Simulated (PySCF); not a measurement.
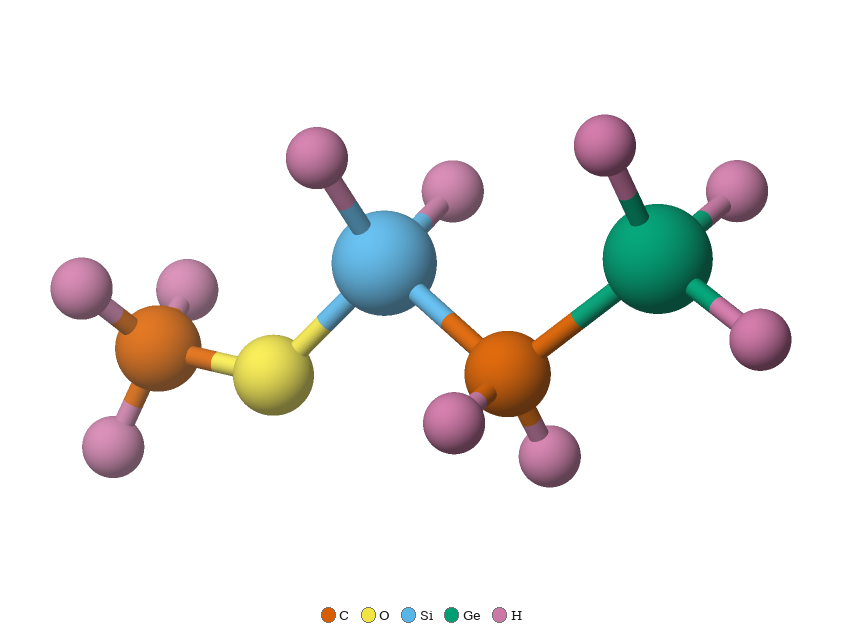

The computed structure is the end point of a GFN2-xTB optimisation. No frequency run is at hand to confirm it as a minimum. Properties computed with B3LYP/def2-SVPD, gas phase (PySCF 2.14.0). Excitations: vertical, linear response.

Q: What is the mean static polarisability?

A: 86.4 bohr³.

Q: What is the lowest vertical singlet excitation?

A: 6.84 eV.

Q: Give the HOMO energy (Kohn–Sham orbital) at this level.

A: −7.90 eV.

Q: Give the dipole moment at this level.

A: 1.11 D.

The geometry is semi-empirical. Around Ge, Si such bond lengths and angles can be off by a tenth of an ångström or more and by several degrees, and values that hang on the shape move with them.

Time and hardware: the TDDFT B3LYP/def2-SVPD run behind this (15 atoms in its input) took 42 s (wall time) on one thread of Arm Neoverse V1, with a peak memory of 0.87 GiB. The host was shared with other jobs.
